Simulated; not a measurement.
# Molecular dynamics of CH$_{9}$NSi (part 1 of 5)

The run: molecular dynamics of CH$_{9}$NSi. Method and program: RKS PBE0/6-31G*.

It belongs to a series of runs on one base structure; here: dynamics from the highest image of the converged band. Figures and captions count atoms from 1; the log counts them from 0 in places.

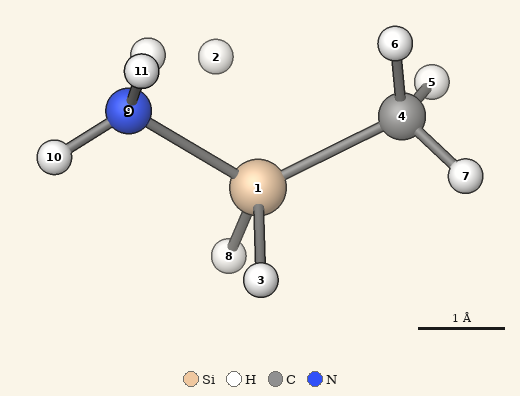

**Figure 1.** The starting structure (ball-and-stick view, seen on its broad side; atoms are numbered from 1 in the order of the input).

**The input**
```yaml
crystal:
  periodic: [false, false, false]
  atoms:
    - { symbol: Si, position_ang: [-0.023915, -0.410606, -0.399647] }
    - { symbol: H, position_ang: [-1.09353, -0.660948, 1.210884] }
    - { symbol: H, position_ang: [1.101592, -0.406313, -1.420391] }
    - { symbol: C, position_ang: [-0.488222, 1.408356, -0.283149] }
    - { symbol: H, position_ang: [-1.546344, 1.524595, -0.036001] }
    - { symbol: H, position_ang: [0.083987, 1.888501, 0.520119] }
    - { symbol: H, position_ang: [-0.258774, 1.934108, -1.216372] }
    - { symbol: H, position_ang: [-0.948525, -1.412564, -0.98846] }
    - { symbol: "N", position_ang: [1.049635, -1.131011, 0.994499] }
    - { symbol: H, position_ang: [1.428768, -2.062954, 0.828948] }
    - { symbol: H, position_ang: [1.784355, -0.52127, 1.351397] }
    - { symbol: H, position_ang: [-0.028225, -1.039894, 1.518474] }
basis:
  gaussian: { orbitals: "6-31G*" }
hamiltonian:
  xc: pbe0
md:
  timestep: 0.5
  n_steps: 200
  ensemble: nve
  temperature: 100.0
  initial_velocities: maxwell_boltzmann
  seed: 5644
```

Launch command:
```bash
dft run input.yaml --threads 1 --pin off --max-ram 2048MiB --backend cpu --events-out ev --progress --plain --runs-dir out
```

**The program's output**
```
Engine: dft, x86_64-unknown-linux-gnu
Functional definition: PBE0
  parameter a = 0.25
  parameter kappa = 0.804
  parameter beta = 0.06672455060314922
  exchange = (1 - a)*pbe_x(kappa = kappa, mu = beta*pi^2/3) + a*exact_x
  correlation = pbe_c(beta = beta)
809 factors; integrals over basis functions are off by at most 5.2e-4 eV
mean field evaluation 1: about -10536.3002 eV, gradient 5.3e1 eV
mean field evaluation 2: about -10533.3196 eV, gradient 6.3e1 eV
mean field evaluation 4: about -10542.0958 eV, gradient 2.5e0 eV
mean field evaluation 8: about -10542.1208 eV, gradient 4.5e-2 eV
mean field -10542.12084569 eV, -387.4157953730 hartree, gradient 7.2e-5 eV, S^2 0.000000; 0 other end points of the search recorded, 0 dependent functions left out
the calculation of the forces begins
reference -10542.12086737 eV, -387.4157961698 hartree; 18, 18 occupied and 49, 49 virtual orbitals, 809 factors
md step     0: t =     0.00 fs  T =   100.0 K  F+E_penalty+E_count = -10542.12084569 eV  E_kin = 0.129260 eV  conserved = -10541.99158569 eV  (23 SCF iters)
these checks for a lower state are left out or cut short: starts, cluster_reference, orbital_swaps, neighbouring_geometries, increment
809 factors; integrals over basis functions are off by at most 5.3e-4 eV
mean field evaluation 16: about -10542.1073 eV, gradient 5.3e-1 eV
mean field -10542.11842584 eV, -387.4157064451 hartree, gradient 1.5e-5 eV, S^2 0.000000; 0 other end points of the search recorded, 0 dependent functions left out
the calculation of the forces begins
reference -10542.11844751 eV, -387.4157072413 hartree; 18, 18 occupied and 49, 49 virtual orbitals, 809 factors
md step     1: t =     0.50 fs  T =    98.2 K  F+E_penalty+E_count = -10542.11842584 eV  E_kin = 0.126869 eV  conserved = -10541.99155707 eV  (21 SCF iters)
[... from here on the SCF iterations and repeated set-up lines of each step are left out, up to the last step ...]
md step     2: t =     1.00 fs  T =    93.1 K  F+E_penalty+E_count = -10542.11182234 eV  E_kin = 0.120339 eV  conserved = -10541.99148308 eV  (21 SCF iters)
md step     3: t =     1.50 fs  T =    85.7 K  F+E_penalty+E_count = -10542.10218617 eV  E_kin = 0.110801 eV  conserved = -10541.99138520 eV  (21 SCF iters)
md step     4: t =     2.00 fs  T =    77.2 K  F+E_penalty+E_count = -10542.09104367 eV  E_kin = 0.099752 eV  conserved = -10541.99129168 eV  (22 SCF iters)
md step     5: t =     2.50 fs  T =    68.6 K  F+E_penalty+E_count = -10542.07985898 eV  E_kin = 0.088632 eV  conserved = -10541.99122656 eV  (22 SCF iters)
md step     6: t =     3.00 fs  T =    60.7 K  F+E_penalty+E_count = -10542.06966420 eV  E_kin = 0.078465 eV  conserved = -10541.99119954 eV  (22 SCF iters)
md step     7: t =     3.50 fs  T =    53.9 K  F+E_penalty+E_count = -10542.06090468 eV  E_kin = 0.069701 eV  conserved = -10541.99120372 eV  (22 SCF iters)
md step     8: t =     4.00 fs  T =    48.2 K  F+E_penalty+E_count = -10542.05354053 eV  E_kin = 0.062320 eV  conserved = -10541.99122074 eV  (22 SCF iters)
md step     9: t =     4.50 fs  T =    43.4 K  F+E_penalty+E_count = -10542.04732495 eV  E_kin = 0.056094 eV  conserved = -10541.99123097 eV  (22 SCF iters)
md step    10: t =     5.00 fs  T =    39.4 K  F+E_penalty+E_count = -10542.04210679 eV  E_kin = 0.050884 eV  conserved = -10541.99122247 eV  (22 SCF iters)
md step    11: t =     5.50 fs  T =    36.2 K  F+E_penalty+E_count = -10542.03801725 eV  E_kin = 0.046822 eV  conserved = -10541.99119526 eV  (22 SCF iters)
md step    12: t =     6.00 fs  T =    34.3 K  F+E_penalty+E_count = -10542.03547426 eV  E_kin = 0.044315 eV  conserved = -10541.99115958 eV  (22 SCF iters)
md step    13: t =     6.50 fs  T =    34.0 K  F+E_penalty+E_count = -10542.03502651 eV  E_kin = 0.043896 eV  conserved = -10541.99113091 eV  (22 SCF iters)
md step    14: t =     7.00 fs  T =    35.6 K  F+E_penalty+E_count = -10542.03711678 eV  E_kin = 0.045994 eV  conserved = -10541.99112306 eV  (22 SCF iters)
md step    15: t =     7.50 fs  T =    39.2 K  F+E_penalty+E_count = -10542.04186505 eV  E_kin = 0.050721 eV  conserved = -10541.99114361 eV  (22 SCF iters)
md step    16: t =     8.00 fs  T =    44.7 K  F+E_penalty+E_count = -10542.04894985 eV  E_kin = 0.057759 eV  conserved = -10541.99119128 eV  (22 SCF iters)
md step    17: t =     8.50 fs  T =    51.3 K  F+E_penalty+E_count = -10542.05762863 eV  E_kin = 0.066372 eV  conserved = -10541.99125639 eV  (22 SCF iters)
md step    18: t =     9.00 fs  T =    58.5 K  F+E_penalty+E_count = -10542.06689070 eV  E_kin = 0.075567 eV  conserved = -10541.99132379 eV  (23 SCF iters)
md step    19: t =     9.50 fs  T =    65.2 K  F+E_penalty+E_count = -10542.07569635 eV  E_kin = 0.084319 eV  conserved = -10541.99137748 eV  (23 SCF iters)
md step    20: t =    10.00 fs  T =    71.0 K  F+E_penalty+E_count = -10542.08323150 eV  E_kin = 0.091827 eV  conserved = -10541.99140490 eV  (24 SCF iters)
md step    21: t =    10.50 fs  T =    75.6 K  F+E_penalty+E_count = -10542.08910670 eV  E_kin = 0.097706 eV  conserved = -10541.99140027 eV  (24 SCF iters)
md step    22: t =    11.00 fs  T =    79.0 K  F+E_penalty+E_count = -10542.09344869 eV  E_kin = 0.102083 eV  conserved = -10541.99136606 eV  (24 SCF iters)
md step    23: t =    11.50 fs  T =    81.7 K  F+E_penalty+E_count = -10542.09686320 eV  E_kin = 0.105551 eV  conserved = -10541.99131193 eV  (24 SCF iters)
md step    24: t =    12.00 fs  T =    84.4 K  F+E_penalty+E_count = -10542.10028439 eV  E_kin = 0.109032 eV  conserved = -10541.99125199 eV  (24 SCF iters)
md step    25: t =    12.50 fs  T =    87.8 K  F+E_penalty+E_count = -10542.10475476 eV  E_kin = 0.113555 eV  conserved = -10541.99120022 eV  (24 SCF iters)
md step    26: t =    13.00 fs  T =    92.9 K  F+E_penalty+E_count = -10542.11120266 eV  E_kin = 0.120036 eV  conserved = -10541.99116670 eV  (24 SCF iters)
md step    27: t =    13.50 fs  T =    99.9 K  F+E_penalty+E_count = -10542.12028423 eV  E_kin = 0.129131 eV  conserved = -10541.99115367 eV  (24 SCF iters)
md step    28: t =    14.00 fs  T =   109.2 K  F+E_penalty+E_count = -10542.13234099 eV  E_kin = 0.141185 eV  conserved = -10541.99115578 eV  (24 SCF iters)
md step    29: t =    14.50 fs  T =   120.9 K  F+E_penalty+E_count = -10542.14747074 eV  E_kin = 0.156307 eV  conserved = -10541.99116411 eV  (24 SCF iters)
md step    30: t =    15.00 fs  T =   135.0 K  F+E_penalty+E_count = -10542.16565391 eV  E_kin = 0.174482 eV  conserved = -10541.99117184 eV  (24 SCF iters)
md step    31: t =    15.50 fs  T =   151.4 K  F+E_penalty+E_count = -10542.18684848 eV  E_kin = 0.195669 eV  conserved = -10541.99117913 eV  (24 SCF iters)
md step    32: t =    16.00 fs  T =   170.0 K  F+E_penalty+E_count = -10542.21098772 eV  E_kin = 0.219795 eV  conserved = -10541.99119285 eV  (24 SCF iters)
md step    33: t =    16.50 fs  T =   190.8 K  F+E_penalty+E_count = -10542.23788519 eV  E_kin = 0.246664 eV  conserved = -10541.99122157 eV  (24 SCF iters)
md step    34: t =    17.00 fs  T =   213.4 K  F+E_penalty+E_count = -10542.26712150 eV  E_kin = 0.275853 eV  conserved = -10541.99126874 eV  (24 SCF iters)
md step    35: t =    17.50 fs  T =   237.3 K  F+E_penalty+E_count = -10542.29800974 eV  E_kin = 0.306681 eV  conserved = -10541.99132880 eV  (24 SCF iters)
md step    36: t =    18.00 fs  T =   261.7 K  F+E_penalty+E_count = -10542.32969063 eV  E_kin = 0.338301 eV  conserved = -10541.99138969 eV  (24 SCF iters)
md step    37: t =    18.50 fs  T =   286.2 K  F+E_penalty+E_count = -10542.36132088 eV  E_kin = 0.369882 eV  conserved = -10541.99143929 eV  (23 SCF iters)
md step    38: t =    19.00 fs  T =   310.1 K  F+E_penalty+E_count = -10542.39225547 eV  E_kin = 0.400783 eV  conserved = -10541.99147239 eV  (24 SCF iters)
md step    39: t =    19.50 fs  T =   333.2 K  F+E_penalty+E_count = -10542.42212362 eV  E_kin = 0.430631 eV  conserved = -10541.99149310 eV  (24 SCF iters)
md step    40: t =    20.00 fs  T =   355.3 K  F+E_penalty+E_count = -10542.45076368 eV  E_kin = 0.459252 eV  conserved = -10541.99151143 eV  (24 SCF iters)
md step    41: t =    20.50 fs  T =   376.4 K  F+E_penalty+E_count = -10542.47806684 eV  E_kin = 0.486530 eV  conserved = -10541.99153678 eV  (25 SCF iters)
md step    42: t =    21.00 fs  T =   396.3 K  F+E_penalty+E_count = -10542.50382983 eV  E_kin = 0.512258 eV  conserved = -10541.99157152 eV  (24 SCF iters)
md step    43: t =    21.50 fs  T =   414.7 K  F+E_penalty+E_count = -10542.52770793 eV  E_kin = 0.536098 eV  conserved = -10541.99160961 eV  (24 SCF iters)
md step    44: t =    22.00 fs  T =   431.4 K  F+E_penalty+E_count = -10542.54929600 eV  E_kin = 0.557657 eV  conserved = -10541.99163930 eV  (24 SCF iters)
md step    45: t =    22.50 fs  T =   446.1 K  F+E_penalty+E_count = -10542.56829938 eV  E_kin = 0.576651 eV  conserved = -10541.99164802 eV  (23 SCF iters)
md step    46: t =    23.00 fs  T =   458.8 K  F+E_penalty+E_count = -10542.58472165 eV  E_kin = 0.593094 eV  conserved = -10541.99162725 eV  (23 SCF iters)
md step    47: t =    23.50 fs  T =   469.9 K  F+E_penalty+E_count = -10542.59899660 eV  E_kin = 0.607422 eV  conserved = -10541.99157422 eV  (23 SCF iters)
md step    48: t =    24.00 fs  T =   480.1 K  F+E_penalty+E_count = -10542.61202337 eV  E_kin = 0.620529 eV  conserved = -10541.99149451 eV  (23 SCF iters)
md step    49: t =    24.50 fs  T =   490.2 K  F+E_penalty+E_count = -10542.62508214 eV  E_kin = 0.633681 eV  conserved = -10541.99140133 eV  (23 SCF iters)
md step    50: t =    25.00 fs  T =   501.6 K  F+E_penalty+E_count = -10542.63963389 eV  E_kin = 0.648320 eV  conserved = -10541.99131411 eV  (23 SCF iters)
md step    51: t =    25.50 fs  T =   515.1 K  F+E_penalty+E_count = -10542.65702574 eV  E_kin = 0.665771 eV  conserved = -10541.99125511 eV  (24 SCF iters)
md step    52: t =    26.00 fs  T =   531.4 K  F+E_penalty+E_count = -10542.67815902 eV  E_kin = 0.686916 eV  conserved = -10541.99124264 eV  (24 SCF iters)
md step    53: t =    26.50 fs  T =   550.8 K  F+E_penalty+E_count = -10542.70322271 eV  E_kin = 0.711940 eV  conserved = -10541.99128297 eV  (24 SCF iters)
md step    54: t =    27.00 fs  T =   572.7 K  F+E_penalty+E_count = -10542.73160601 eV  E_kin = 0.740238 eV  conserved = -10541.99136783 eV  (23 SCF iters)
md step    55: t =    27.50 fs  T =   596.1 K  F+E_penalty+E_count = -10542.76203532 eV  E_kin = 0.770559 eV  conserved = -10541.99147677 eV  (24 SCF iters)
md step    56: t =    28.00 fs  T =   619.9 K  F+E_penalty+E_count = -10542.79288245 eV  E_kin = 0.801295 eV  conserved = -10541.99158714 eV  (24 SCF iters)
md step    57: t =    28.50 fs  T =   642.8 K  F+E_penalty+E_count = -10542.82250664 eV  E_kin = 0.830824 eV  conserved = -10541.99168217 eV  (24 SCF iters)
md step    58: t =    29.00 fs  T =   663.6 K  F+E_penalty+E_count = -10542.84950448 eV  E_kin = 0.857750 eV  conserved = -10541.99175459 eV  (24 SCF iters)
md step    59: t =    29.50 fs  T =   681.6 K  F+E_penalty+E_count = -10542.87281372 eV  E_kin = 0.881008 eV  conserved = -10541.99180554 eV  (24 SCF iters)
md step    60: t =    30.00 fs  T =   696.2 K  F+E_penalty+E_count = -10542.89169687 eV  E_kin = 0.899858 eV  conserved = -10541.99183850 eV  (24 SCF iters)
md step    61: t =    30.50 fs  T =   707.0 K  F+E_penalty+E_count = -10542.90568416 eV  E_kin = 0.913829 eV  conserved = -10541.99185551 eV  (24 SCF iters)
md step    62: t =    31.00 fs  T =   713.8 K  F+E_penalty+E_count = -10542.91454568 eV  E_kin = 0.922691 eV  conserved = -10541.99185426 eV  (24 SCF iters)
md step    63: t =    31.50 fs  T =   716.8 K  F+E_penalty+E_count = -10542.91833308 eV  E_kin = 0.926505 eV  conserved = -10541.99182803 eV  (24 SCF iters)
md step    64: t =    32.00 fs  T =   716.2 K  F+E_penalty+E_count = -10542.91748663 eV  E_kin = 0.925717 eV  conserved = -10541.99176927 eV  (24 SCF iters)
md step    65: t =    32.50 fs  T =   712.7 K  F+E_penalty+E_count = -10542.91295988 eV  E_kin = 0.921287 eV  conserved = -10541.99167266 eV  (24 SCF iters)
md step    66: t =    33.00 fs  T =   707.7 K  F+E_penalty+E_count = -10542.90629481 eV  E_kin = 0.914753 eV  conserved = -10541.99154225 eV  (24 SCF iters)
md step    67: t =    33.50 fs  T =   702.6 K  F+E_penalty+E_count = -10542.89955755 eV  E_kin = 0.908164 eV  conserved = -10541.99139381 eV  (24 SCF iters)
md step    68: t =    34.00 fs  T =   699.2 K  F+E_penalty+E_count = -10542.89508042 eV  E_kin = 0.903825 eV  conserved = -10541.99125558 eV  (24 SCF iters)
md step    69: t =    34.50 fs  T =   699.3 K  F+E_penalty+E_count = -10542.89501334 eV  E_kin = 0.903852 eV  conserved = -10541.99116163 eV  (23 SCF iters)
md step    70: t =    35.00 fs  T =   703.7 K  F+E_penalty+E_count = -10542.90079469 eV  E_kin = 0.909656 eV  conserved = -10541.99113888 eV  (23 SCF iters)
md step    71: t =    35.50 fs  T =   712.9 K  F+E_penalty+E_count = -10542.91273890 eV  E_kin = 0.921545 eV  conserved = -10541.99119417 eV  (24 SCF iters)
md step    72: t =    36.00 fs  T =   726.2 K  F+E_penalty+E_count = -10542.92993715 eV  E_kin = 0.938628 eV  conserved = -10541.99130894 eV  (23 SCF iters)
md step    73: t =    36.50 fs  T =   742.0 K  F+E_penalty+E_count = -10542.95054722 eV  E_kin = 0.959100 eV  conserved = -10541.99144747 eV  (24 SCF iters)
md step    74: t =    37.00 fs  T =   758.8 K  F+E_penalty+E_count = -10542.97235333 eV  E_kin = 0.980780 eV  conserved = -10541.99157298 eV  (24 SCF iters)
md step    75: t =    37.50 fs  T =   774.9 K  F+E_penalty+E_count = -10542.99334419 eV  E_kin = 1.001681 eV  conserved = -10541.99166285 eV  (24 SCF iters)
md step    76: t =    38.00 fs  T =   789.4 K  F+E_penalty+E_count = -10543.01207081 eV  E_kin = 1.020355 eV  conserved = -10541.99171540 eV  (24 SCF iters)
md step    77: t =    38.50 fs  T =   801.4 K  F+E_penalty+E_count = -10543.02769292 eV  E_kin = 1.035950 eV  conserved = -10541.99174326 eV  (24 SCF iters)
md step    78: t =    39.00 fs  T =   810.8 K  F+E_penalty+E_count = -10543.03980634 eV  E_kin = 1.048047 eV  conserved = -10541.99175890 eV  (24 SCF iters)
md step    79: t =    39.50 fs  T =   817.3 K  F+E_penalty+E_count = -10543.04824620 eV  E_kin = 1.056480 eV  conserved = -10541.99176591 eV  (24 SCF iters)
md step    80: t =    40.00 fs  T =   821.0 K  F+E_penalty+E_count = -10543.05302140 eV  E_kin = 1.061266 eV  conserved = -10541.99175513 eV  (24 SCF iters)
md step    81: t =    40.50 fs  T =   822.2 K  F+E_penalty+E_count = -10543.05443269 eV  E_kin = 1.062722 eV  conserved = -10541.99171055 eV  (24 SCF iters)
md step    82: t =    41.00 fs  T =   821.3 K  F+E_penalty+E_count = -10543.05329369 eV  E_kin = 1.061673 eV  conserved = -10541.99162032 eV  (24 SCF iters)
md step    83: t =    41.50 fs  T =   819.7 K  F+E_penalty+E_count = -10543.05109520 eV  E_kin = 1.059609 eV  conserved = -10541.99148666 eV  (24 SCF iters)
md step    84: t =    42.00 fs  T =   819.0 K  F+E_penalty+E_count = -10543.04995846 eV  E_kin = 1.058627 eV  conserved = -10541.99133195 eV  (24 SCF iters)
md step    85: t =    42.50 fs  T =   820.9 K  F+E_penalty+E_count = -10543.05230218 eV  E_kin = 1.061109 eV  conserved = -10541.99119309 eV  (24 SCF iters)
md step    86: t =    43.00 fs  T =   827.2 K  F+E_penalty+E_count = -10543.06029384 eV  E_kin = 1.069185 eV  conserved = -10541.99110892 eV  (24 SCF iters)
md step    87: t =    43.50 fs  T =   838.7 K  F+E_penalty+E_count = -10543.07527112 eV  E_kin = 1.084166 eV  conserved = -10541.99110543 eV  (24 SCF iters)
md step    88: t =    44.00 fs  T =   855.8 K  F+E_penalty+E_count = -10543.09734938 eV  E_kin = 1.106163 eV  conserved = -10541.99118667 eV  (24 SCF iters)
md step    89: t =    44.50 fs  T =   877.3 K  F+E_penalty+E_count = -10543.12534874 eV  E_kin = 1.134013 eV  conserved = -10541.99133533 eV  (24 SCF iters)
md step    90: t =    45.00 fs  T =   901.7 K  F+E_penalty+E_count = -10543.15703866 eV  E_kin = 1.165518 eV  conserved = -10541.99152056 eV  (24 SCF iters)
md step    91: t =    45.50 fs  T =   926.7 K  F+E_penalty+E_count = -10543.18959642 eV  E_kin = 1.197889 eV  conserved = -10541.99170704 eV  (24 SCF iters)
md step    92: t =    46.00 fs  T =   950.2 K  F+E_penalty+E_count = -10543.22014516 eV  E_kin = 1.228281 eV  conserved = -10541.99186369 eV  (24 SCF iters)
md step    93: t =    46.50 fs  T =   970.4 K  F+E_penalty+E_count = -10543.24624686 eV  E_kin = 1.254279 eV  conserved = -10541.99196828 eV  (24 SCF iters)
md step    94: t =    47.00 fs  T =   985.8 K  F+E_penalty+E_count = -10543.26626123 eV  E_kin = 1.274250 eV  conserved = -10541.99201116 eV  (24 SCF iters)
md step    95: t =    47.50 fs  T =   996.1 K  F+E_penalty+E_count = -10543.27951788 eV  E_kin = 1.287524 eV  conserved = -10541.99199370 eV  (24 SCF iters)
md step    96: t =    48.00 fs  T =  1001.4 K  F+E_penalty+E_count = -10543.28631095 eV  E_kin = 1.294386 eV  conserved = -10541.99192542 eV  (24 SCF iters)
md step    97: t =    48.50 fs  T =  1002.6 K  F+E_penalty+E_count = -10543.28775935 eV  E_kin = 1.295939 eV  conserved = -10541.99182032 eV  (24 SCF iters)
md step    98: t =    49.00 fs  T =  1001.0 K  F+E_penalty+E_count = -10543.28558025 eV  E_kin = 1.293884 eV  conserved = -10541.99169666 eV  (24 SCF iters)
md step    99: t =    49.50 fs  T =   998.2 K  F+E_penalty+E_count = -10543.28179682 eV  E_kin = 1.290222 eV  conserved = -10541.99157461 eV  (24 SCF iters)
md step   100: t =    50.00 fs  T =   995.6 K  F+E_penalty+E_count = -10543.27840544 eV  E_kin = 1.286931 eV  conserved = -10541.99147484 eV  (24 SCF iters)
md step   101: t =    50.50 fs  T =   994.6 K  F+E_penalty+E_count = -10543.27704064 eV  E_kin = 1.285626 eV  conserved = -10541.99141425 eV  (24 SCF iters)
md step   102: t =    51.00 fs  T =   995.9 K  F+E_penalty+E_count = -10543.27870641 eV  E_kin = 1.287305 eV  conserved = -10541.99140138 eV  (24 SCF iters)
md step   103: t =    51.50 fs  T =   999.7 K  F+E_penalty+E_count = -10543.28364118 eV  E_kin = 1.292207 eV  conserved = -10541.99143436 eV  (24 SCF iters)
md step   104: t =    52.00 fs  T =  1005.6 K  F+E_penalty+E_count = -10543.29134953 eV  E_kin = 1.299847 eV  conserved = -10541.99150242 eV  (24 SCF iters)
md step   105: t =    52.50 fs  T =  1012.8 K  F+E_penalty+E_count = -10543.30077940 eV  E_kin = 1.309190 eV  conserved = -10541.99158972 eV  (24 SCF iters)
md step   106: t =    53.00 fs  T =  1020.3 K  F+E_penalty+E_count = -10543.31058184 eV  E_kin = 1.318903 eV  conserved = -10541.99167917 eV  (24 SCF iters)
md step   107: t =    53.50 fs  T =  1027.1 K  F+E_penalty+E_count = -10543.31938414 eV  E_kin = 1.327627 eV  conserved = -10541.99175672 eV  (24 SCF iters)
md step   108: t =    54.00 fs  T =  1032.2 K  F+E_penalty+E_count = -10543.32602631 eV  E_kin = 1.334216 eV  conserved = -10541.99181018 eV  (24 SCF iters)
md step   109: t =    54.50 fs  T =  1035.1 K  F+E_penalty+E_count = -10543.32975948 eV  E_kin = 1.337931 eV  conserved = -10541.99182843 eV  (23 SCF iters)
md step   110: t =    55.00 fs  T =  1035.6 K  F+E_penalty+E_count = -10543.33041393 eV  E_kin = 1.338611 eV  conserved = -10541.99180275 eV  (24 SCF iters)
md step   111: t =    55.50 fs  T =  1034.2 K  F+E_penalty+E_count = -10543.32851844 eV  E_kin = 1.336787 eV  conserved = -10541.99173127 eV  (24 SCF iters)
md step   112: t =    56.00 fs  T =  1031.8 K  F+E_penalty+E_count = -10543.32530702 eV  E_kin = 1.333683 eV  conserved = -10541.99162372 eV  (24 SCF iters)
```

Cost: the PBE0/6-31G* dynamics run behind this (12 atoms in its input) took 3.6 min (wall time) on one thread of AMD EPYC 9R45 (Zen 5), with a peak memory of 0.15 GiB. The host was shared with other jobs. The program was a development build.
